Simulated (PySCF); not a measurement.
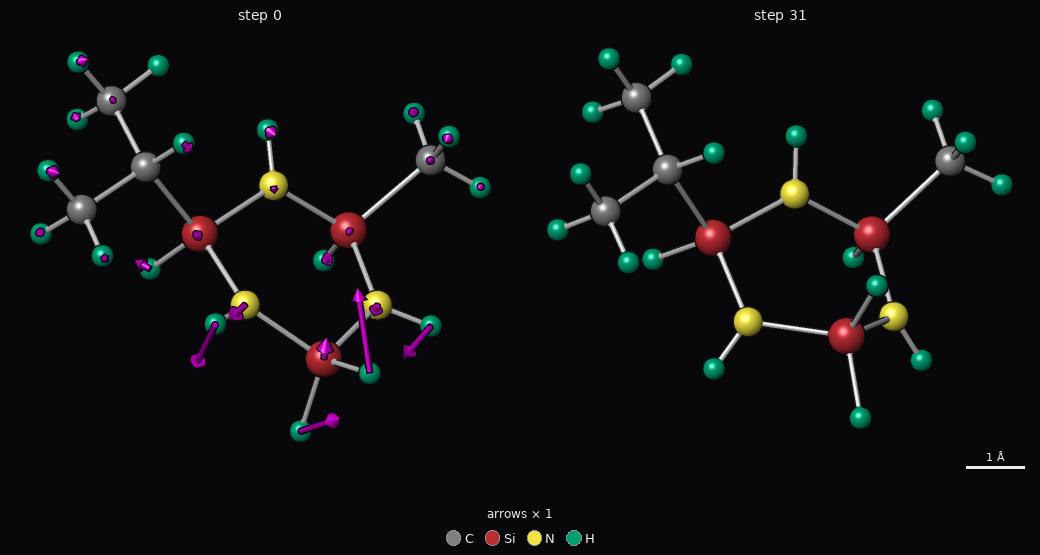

The structure of C₄H₁₇N₃Si₃ before (left) and after (right) a relaxation, at one scale. The purple arrows give the displacements, at their true length.

A ball-and-stick model, seen at a tilt.

The start comes from GFN2-xTB. Its atoms were then displaced at random by about 0.01 Å.

Level of theory: PySCF 2.14.0, density-fitted response routines, PBE0-D3(BJ)/def2-SVP geometry optimisation, gas phase. 

Summarise the run.

Answer. The energy falls by 11.3 kcal/mol in 31 geometry steps. An H atom moves most after the best rigid fit: 1.54 Å. Largest moves by element: H 1.54 Å, N 0.57 Å, Si 0.45 Å, C 0.12 Å. Among the contacts that change: N–Si 1.702 → 1.748 Å, C–H 1.059 → 1.103 Å, H–Si 1.461 → 1.501 Å, H–N 0.988 → 1.016 Å. Bond angles that change, for instance: Si–N–Si 128.9° → 120.5°, Si–N–Si 127.6° → 120.1°, N–Si–H 107.4° → 114.6°. Among other motions, torsion angles change about N–Si by about 80°, N–Si by about 70°, N–Si by about 55°.

Timing: the PBE0-D3(BJ)/def2-SVP geometry optimisation behind this (27 atoms in its input) took 58 min (wall time) on one thread of Intel Xeon at 2.5 GHz, with a peak memory of 1.1 GiB. The host was shared with other jobs.
